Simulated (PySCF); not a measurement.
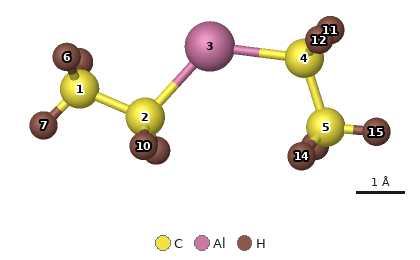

Figure 1. The input geometry (ball-and-stick view, seen at an oblique angle; atoms are numbered from 1 in the order of the input). Sticks mark near contacts.

**Geometry relaxation, with input and output: C4H10Al**

- system: C4H10Al, multiplicity 2, SMILES C[CH2][Al][CH2]C
- method: PBE0-D3(BJ)/def2-SVP geometry optimisation, gas phase (PySCF 2.14.0)

The input:
```
{"job": {"xc": "PBE0", "basis": "def2-SVP", "d3": "d3bj", "grid": 1, "kind": "geom"}, "charge": 0, "multiplicity": 2}
C      2.655448    -0.552073     0.739045
C      1.435339    -0.449541    -0.191837
Al    -0.126010     0.373267     0.826014
C     -1.998398     0.659496     0.080965
C     -2.220754     0.014190    -1.295054
H      2.939495     0.434966     1.108521
H      3.516671    -0.984431     0.227899
H      2.425343    -1.175776     1.604702
H      1.197463    -1.452982    -0.576306
H      1.714405     0.140440    -1.078110
H     -2.751668     0.266372     0.782872
H     -2.216883     1.736886     0.003456
H     -2.086077    -1.065522    -1.238431
H     -1.503201     0.399410    -2.019002
H     -3.225170     0.212296    -1.672730
```

The first line tells a small driver script what to run in PySCF; the rest is the geometry in Å.

Launched with:
```bash
OMP_NUM_THREADS=1 python <driver script> task.json out
```

What the program printed:
```
step   0  E = -400.33186433  max force = 0.012295
step   1  E = -400.33554062  max force = 0.005616
step   2  E = -400.33631342  max force = 0.004104
step   3  E = -400.33663636  max force = 0.001446
step   4  E = -400.33673722  max force = 0.000998
step   5  E = -400.33676077  max force = 0.000577
step   6  E = -400.33676505  max force = 0.000187
optimisation converged
```

Trajectory as extended XYZ (Å, eV, eV/Å), 7 frames, from step=0 to step=6:
```
15
Properties=species:S:1:pos:R:3:forces:R:3 step=0 energy=-10893.58490
C     2.6555   -0.5521    0.7390   -0.5559   0.0600  -0.4066
C     1.4353   -0.4495   -0.1918    0.0082   0.1581   0.5751
Al   -0.1260    0.3733    0.8260   -0.2127  -0.0210  -0.3513
C    -1.9984    0.6595    0.0810    0.2964  -0.3093  -0.3231
C    -2.2207    0.0142   -1.2951    0.2407   0.2635   0.6322
H     2.9395    0.4350    1.1085    0.1994   0.2608   0.1939
H     3.5167   -0.9844    0.2279    0.3621  -0.1567  -0.1229
H     2.4253   -1.1758    1.6047    0.0593  -0.1830   0.3329
H     1.1975   -1.4530   -0.5763   -0.2670  -0.1156  -0.0719
H     1.7144    0.1404   -1.0781   -0.1764   0.1894  -0.1580
H    -2.7517    0.2664    0.7829    0.0559   0.0187   0.2393
H    -2.2169    1.7369    0.0035    0.1210   0.1748   0.1750
H    -2.0861   -1.0655   -1.2384    0.0110  -0.4333  -0.1214
H    -1.5032    0.3994   -2.0190    0.2063   0.0727  -0.3912
H    -3.2252    0.2123   -1.6727   -0.3484   0.0210  -0.2021
15
Properties=species:S:1:pos:R:3:forces:R:3 step=1 energy=-10893.68493
C     2.6364   -0.5588    0.7055   -0.1794   0.0194  -0.1422
C     1.3509   -0.4023   -0.1172    0.1815   0.0141   0.2885
Al   -0.1636    0.4186    0.9167   -0.1078  -0.0422  -0.2888
C    -1.9697    0.6489    0.0711    0.0625  -0.1268  -0.1251
C    -2.1424   -0.0108   -1.3021    0.0980   0.0844   0.2079
H     2.9896    0.4131    1.0810    0.0722   0.0292   0.0442
H     3.4554   -1.0048    0.1196    0.0571  -0.0223  -0.0053
H     2.4712   -1.2002    1.5840    0.0520  -0.0339   0.0645
H     1.0422   -1.3909   -0.5071   -0.1552   0.0336  -0.0111
H     1.5630    0.2070   -1.0163   -0.1504   0.0627  -0.0144
H    -2.7367    0.2640    0.7678    0.0289   0.0450   0.0822
H    -2.1835    1.7312   -0.0090    0.0555   0.0384   0.0984
H    -2.0072   -1.1008   -1.2447   -0.0061  -0.0777  -0.0513
H    -1.4056    0.3669   -2.0260    0.0238  -0.0004  -0.0921
H    -3.1441    0.1761   -1.7212   -0.0328  -0.0234  -0.0554
15
Properties=species:S:1:pos:R:3:forces:R:3 step=2 energy=-10893.70596
C     2.6256   -0.5590    0.6937   -0.0731  -0.0193  -0.1449
C     1.3207   -0.3908   -0.0943    0.1992  -0.0127   0.2110
Al   -0.1784    0.4261    0.9289   -0.0432   0.0175  -0.0455
C    -1.9603    0.6452    0.0714   -0.0115  -0.0880  -0.1202
C    -2.1084   -0.0183   -1.3025    0.0111   0.0565   0.0977
H     3.0046    0.4064    1.0661    0.0004  -0.0003  -0.0037
H     3.4271   -1.0092    0.0843    0.0164  -0.0042   0.0075
H     2.4886   -1.2043    1.5765   -0.0001  -0.0010  -0.0020
H     0.9768   -1.3684   -0.4838   -0.0606   0.0033   0.0106
H     1.4945    0.2251   -0.9978   -0.0543   0.0430  -0.0006
H    -2.7280    0.2665    0.7715    0.0031   0.0109   0.0077
H    -2.1670    1.7302    0.0009    0.0234   0.0117   0.0200
H    -1.9703   -1.1103   -1.2479   -0.0016  -0.0053  -0.0050
H    -1.3649    0.3587   -2.0233   -0.0035   0.0028  -0.0079
H    -3.1047    0.1593   -1.7416   -0.0056  -0.0150  -0.0249
15
Properties=species:S:1:pos:R:3:forces:R:3 step=3 energy=-10893.71475
C     2.6237   -0.5632    0.6757    0.0425  -0.0290  -0.0517
C     1.2969   -0.3796   -0.0574    0.0677  -0.0125   0.0571
Al   -0.1977    0.4388    0.9567   -0.0067   0.0370   0.0743
C    -1.9604    0.6417    0.0682   -0.0246  -0.0164  -0.0310
C    -2.0779   -0.0226   -1.3039   -0.0240  -0.0042  -0.0329
H     3.0275    0.3966    1.0382   -0.0158  -0.0092  -0.0084
H     3.4005   -1.0183    0.0372   -0.0145   0.0060   0.0059
H     2.5162   -1.2113    1.5611   -0.0107   0.0106  -0.0138
H     0.9185   -1.3477   -0.4405   -0.0048  -0.0092   0.0048
H     1.4309    0.2428   -0.9642   -0.0033   0.0152  -0.0033
H    -2.7366    0.2659    0.7606   -0.0081  -0.0050  -0.0187
H    -2.1635    1.7280   -0.0004    0.0035  -0.0008  -0.0140
H    -1.9336   -1.1144   -1.2472    0.0029   0.0177   0.0065
H    -1.3234    0.3572   -2.0128   -0.0104  -0.0006   0.0164
H    -3.0653    0.1432   -1.7693    0.0064   0.0005   0.0089
15
Properties=species:S:1:pos:R:3:forces:R:3 step=4 energy=-10893.71750
C     2.6277   -0.5671    0.6648    0.0508  -0.0162  -0.0033
C     1.2844   -0.3735   -0.0287   -0.0220   0.0042   0.0003
Al   -0.2115    0.4492    0.9835    0.0029   0.0160   0.0513
C    -1.9642    0.6401    0.0648    0.0074   0.0068   0.0108
C    -2.0613   -0.0239   -1.3079   -0.0187  -0.0191  -0.0508
H     3.0474    0.3892    1.0176   -0.0122  -0.0037  -0.0050
H     3.3837   -1.0257    0.0045   -0.0153   0.0040  -0.0009
H     2.5406   -1.2161    1.5515   -0.0102   0.0062  -0.0076
H     0.8871   -1.3373   -0.4053    0.0138  -0.0072   0.0015
H     1.3943    0.2514   -0.9380    0.0117  -0.0013  -0.0012
H    -2.7496    0.2637    0.7464   -0.0077  -0.0060  -0.0169
H    -2.1673    1.7263   -0.0065   -0.0033  -0.0041  -0.0164
H    -1.9125   -1.1149   -1.2500    0.0038   0.0126   0.0077
H    -1.2998    0.3592   -2.0073   -0.0050   0.0018   0.0136
H    -3.0430    0.1364   -1.7872    0.0038   0.0062   0.0167
15
Properties=species:S:1:pos:R:3:forces:R:3 step=5 energy=-10893.71813
C     2.6291   -0.5685    0.6613    0.0230  -0.0041   0.0077
C     1.2780   -0.3721   -0.0155   -0.0297   0.0075  -0.0074
Al   -0.2177    0.4533    0.9979    0.0017  -0.0008   0.0130
C    -1.9651    0.6394    0.0630    0.0166   0.0080   0.0149
C    -2.0534   -0.0235   -1.3112   -0.0056  -0.0112  -0.0246
H     3.0542    0.3872    1.0081   -0.0028  -0.0006  -0.0009
H     3.3745   -1.0290   -0.0092   -0.0049   0.0006  -0.0007
H     2.5502   -1.2169    1.5488   -0.0029   0.0011  -0.0010
H     0.8766   -1.3359   -0.3880    0.0080  -0.0017  -0.0009
H     1.3803    0.2519   -0.9265    0.0049  -0.0048  -0.0008
H    -2.7563    0.2612    0.7367   -0.0059  -0.0001  -0.0061
H    -2.1696    1.7251   -0.0115   -0.0045  -0.0014  -0.0059
H    -1.9023   -1.1139   -1.2529    0.0025   0.0032   0.0021
H    -1.2893    0.3626   -2.0055   -0.0010   0.0019   0.0034
H    -3.0334    0.1363   -1.7934    0.0006   0.0024   0.0071
15
Properties=species:S:1:pos:R:3:forces:R:3 step=6 energy=-10893.71825
C     2.6287   -0.5687    0.6616    0.0018   0.0007   0.0031
C     1.2752   -0.3732   -0.0117   -0.0088   0.0038  -0.0011
Al   -0.2198    0.4531    1.0025   -0.0005  -0.0050  -0.0012
C    -1.9647    0.6394    0.0622    0.0096   0.0037   0.0048
C    -2.0501   -0.0223   -1.3133    0.0004  -0.0020  -0.0033
H     3.0546    0.3876    1.0056    0.0004   0.0004   0.0004
H     3.3714   -1.0301   -0.0110   -0.0001  -0.0006   0.0001
H     2.5521   -1.2158    1.5501   -0.0003  -0.0005   0.0010
H     0.8745   -1.3381   -0.3822    0.0019  -0.0005  -0.0004
H     1.3762    0.2490   -0.9240    0.0000  -0.0026  -0.0008
H    -2.7586    0.2602    0.7322   -0.0031   0.0021  -0.0014
H    -2.1702    1.7249   -0.0132   -0.0024  -0.0003  -0.0008
H    -1.8980   -1.1124   -1.2556    0.0016   0.0000  -0.0005
H    -1.2854    0.3657   -2.0057   -0.0003   0.0014  -0.0006
H    -3.0299    0.1379   -1.7954   -0.0002  -0.0005   0.0009
```

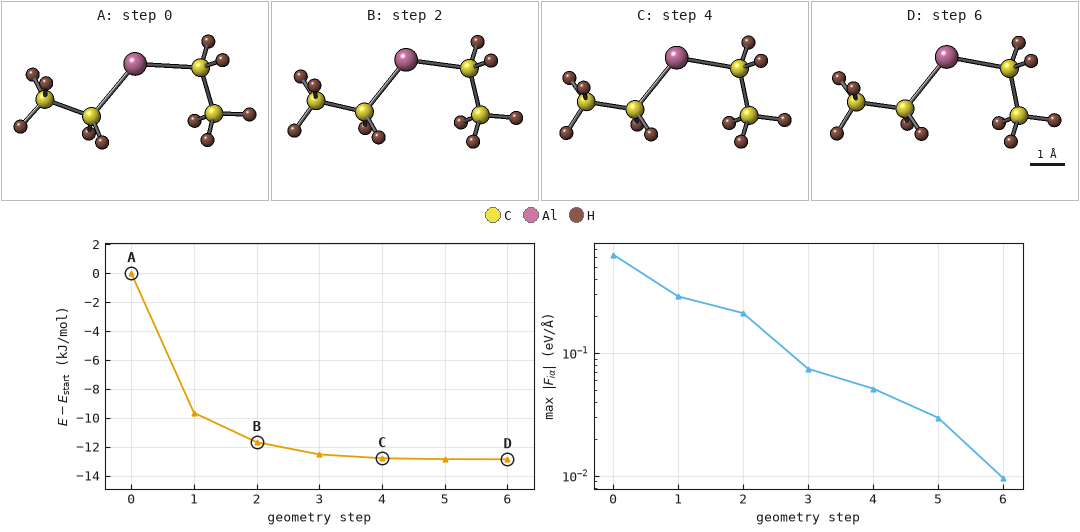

Figure 2. Frames of the relaxation (ball-and-stick view, seen at a tilt) above the curves, on which the letters mark them (steps are counted from 0).

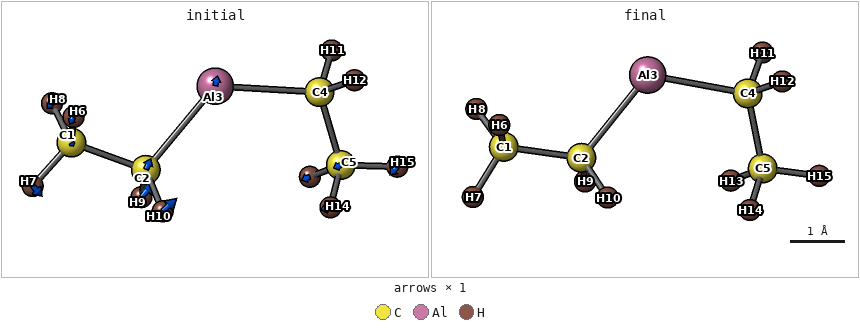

Figure 3. Before (left) and after (right) the relaxation, at one scale (ball-and-stick view, seen at a tilt). The blue arrows give the displacements, at true length. After 6 geometry steps the energy has fallen by 12.9 kJ/mol. The largest force component goes from 0.63 to 0.0096 eV/Å. The largest moves after the best rigid fit, 0.39 Å, are those of H9 and H10. Largest moves by element: H 0.39 Å, C 0.25 Å, Al 0.21 Å. Among the contacts that change: Al3–C4 2.035 → 1.991 Å, C1–C2 1.538 → 1.524 Å, C1–H6 1.092 → 1.102 Å, C2–H10 1.101 → 1.109 Å. Among the angles that change: C1–C2–Al3 109.4° → 119.7°, C2–Al3–C4 125.4° → 117.2°, Al3–C2–H9 112.2° → 105.1°. (Atoms are counted from 1 in the order of the input.)

Summary:

- outcome: converged
- total energy: −400.336765 hartree
- ⟨S²⟩: 0.752
- dipole moment: 0.46 D
- point group: C1
- hardware: 1 CPU thread, shared host
- wall time: 1.7 min
- peak memory: 0.63 GiB

Hardware used: one thread of Arm Neoverse N1. The machine was shared with other jobs.
